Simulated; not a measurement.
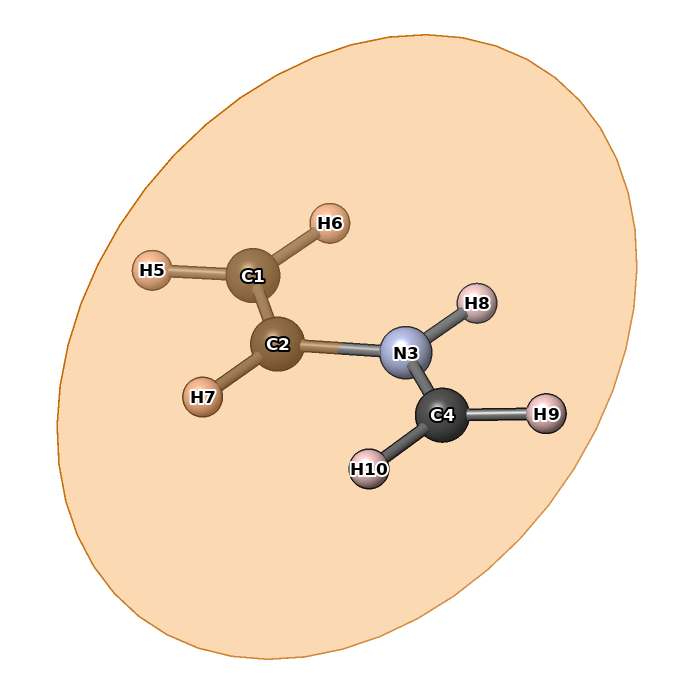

A disc through the centre of mass is drawn in. Depth is shown by fading: the farther an atom, the more it takes the colour of the background. State: charge +1, singlet. Computed geometry: PBE-D4/def2-SVP optimisation. No frequency run is at hand to confirm it as a minimum.

Question: Is the plane of the disc a mirror plane of the structure?

Answer: No. The point group is Cs, with 1 mirror plane, and this plane isn't one of its mirror planes.

Timing: the run behind this (10 atoms in its input) took 8 s of wall time on 2 threads of Arm Neoverse V2. The host was shared with other jobs. The program was a development build.
